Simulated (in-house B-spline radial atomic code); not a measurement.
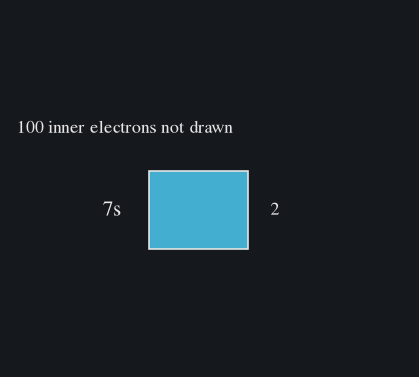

Figure 1. The outer shells of the closed core: a box for each of the 2l + 1 orbitals, shaded by the share of the shell that is filled, with the electron count at the right.

Sg³⁺: many-body perturbation calculation

- system: Sg³⁺, core [Rn] 5f14 7s2.
- method: one electron outside a closed core: parity- and time-reversal-violating and field-shift constants by sums over states, Dirac-Hartree-Fock, RPA and Brueckner orbitals (in-house B-spline radial atomic code)

### Input
```
basis_form = 2
Z = 106
core_configuration = [Rn] 5f14 7s2
rms_radius = 5.966643181944908
mass_number = 269
speed_of_light = 137.035999084
```

Hardware: 1 thread of Arm Neoverse N1, 90 GiB of memory available, shared host.

Launched within a batch (the task file carries these settings):
```bash
python <driver script> task.json out
```

The program writes its results to a structured record and prints no log; tables and figures of this report are taken from that record.

### Outcome

```tsv
quantity	value
outcome	not converged
wall time	16 s
```

### Diagnosis

The run did not meet its convergence test, so its last values are not results. To bear in mind: the closed core is unstable against excitations.
